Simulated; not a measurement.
## A ladder of methods for GeH2 (SMILES [H][Ge][H])

GeH2 has 3 atoms, charge 0, and is taken as a singlet. SMILES: `[H][Ge][H]`. Geometry: a GFN2-xTB relaxation, a rough one for these elements and not checked as a minimum.

```xyz
3

Ge    0.0046   -0.0091   -0.7810
H     1.0988   -0.0178    0.3984
H    -1.1034    0.0269    0.3826
```

Quantity: the energy change with the Ge1–H3 bond stretched from 1.607 to 4.018 Å, in eV. The values are calculated.

```
                      level                    kind  program  value (eV)  less FCI/STO-3G  CPU time (all runs)
   BLYP/STO-3G (restricted)                     GGA  unnamed        6.13            +2.02                4.6 s
    PBE/STO-3G (restricted)                     GGA  unnamed        6.27            +2.16                4.3 s
 r2SCAN/STO-3G (restricted)                meta-GGA  unnamed        6.64            +2.53                9.3 s
  BHLYP/STO-3G (restricted)           global hybrid  unnamed        7.76            +3.65                1.5 s
r2SCAN0/STO-3G (restricted)         hybrid meta-GGA  unnamed        7.29            +3.18                3.9 s
  wB97X/STO-3G (restricted)  range-separated hybrid  unnamed        8.16            +4.05                 18 s
    MP2/STO-3G (restricted)     perturbation theory  unnamed        5.16            +1.05                0.4 s
 CCSDTQ/STO-3G (restricted)   coupled cluster or CI  unnamed        4.11             0.00                 19 s
                 FCI/STO-3G      exact in the basis  unnamed        4.11             0.00                1.3 s
```

FCI/STO-3G is exact within its basis and frozen core, so for wave-function methods in that basis the difference is their error; functionals converge differently with the basis, so for them it is only a difference. All-electron rows without a relativistic Hamiltonian named are non-relativistic. The first shape isn't each level's own minimum. The values span 4.11 to 8.16 eV. All rows use very small basis sets, so even the best lies far from the true value. In the correlated wave-function rows the outer d shell of Ge is correlated, in sets not made for it. Times are those of the runs behind each value, whatever else they computed, on shared processors: orders of magnitude only.

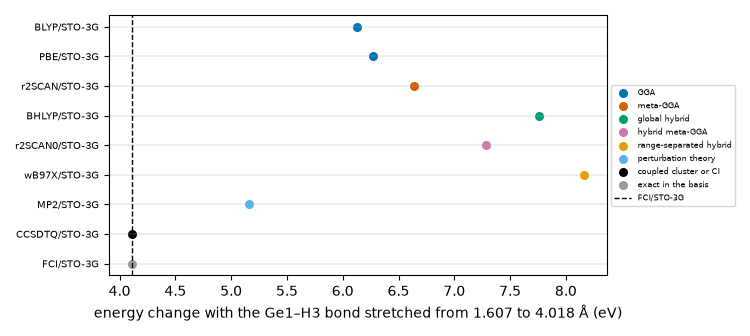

The values of the table, level by level.

Timing: 18 timed runs behind this (inputs of 3 atoms) needed 0.12 to 14 s of wall time each (median 2 s), on one thread of Arm Neoverse V1. Launch command of the longest: `dft run input.yaml --threads 1 --pin off --max-ram 2610MiB --events-out events.jsonl --progress --plain --runs-dir runs`. The hosts were shared with other jobs. The program was a development build.
